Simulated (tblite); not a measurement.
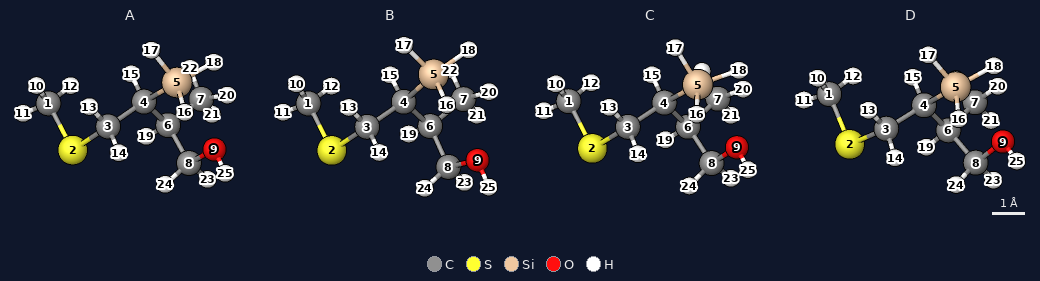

4 geometries from one relaxation of C6H16OSSi, in shuffled order. The picture is a ball-and-stick view, seen from a free direction.

Method: tblite 0.8.0, GFN2-xTB geometry optimisation, gas phase. 

### Order the frames from highest to lowest energy.

B, A, C, D. They are steps 0, 34, 76, 135, at +0.318 eV, +0.086 eV, +0.018 eV relative to the last. H25 moves most after the best rigid fit: 0.94 Å. By element the largest moves are H 0.94 Å, O 0.63 Å, Si 0.41 Å, C 0.37 Å, S 0.31 Å. Among the contacts that change: Si5–O9 3.254 → 2.531 Å, C4–C6 1.574 → 1.529 Å, C3–C4 1.548 → 1.518 Å, Si5–H18 1.482 → 1.454 Å. Bond angles that change, for instance: Si5–C4–H15 101.2° → 106.6°, C4–Si5–H17 107.3° → 102.4°, H16–Si5–H18 112.2° → 116.3°. Among other motions, groups turn about C4–C6 by about 20°. The energy falls by 0.318 eV in 135 geometry steps.

The GFN2-xTB geometry optimisation behind this (25 atoms in its input) took 1.5 s of wall time on one thread of Arm Neoverse V1, with a peak memory of 0.18 GiB. The host was shared, so the time is rough.
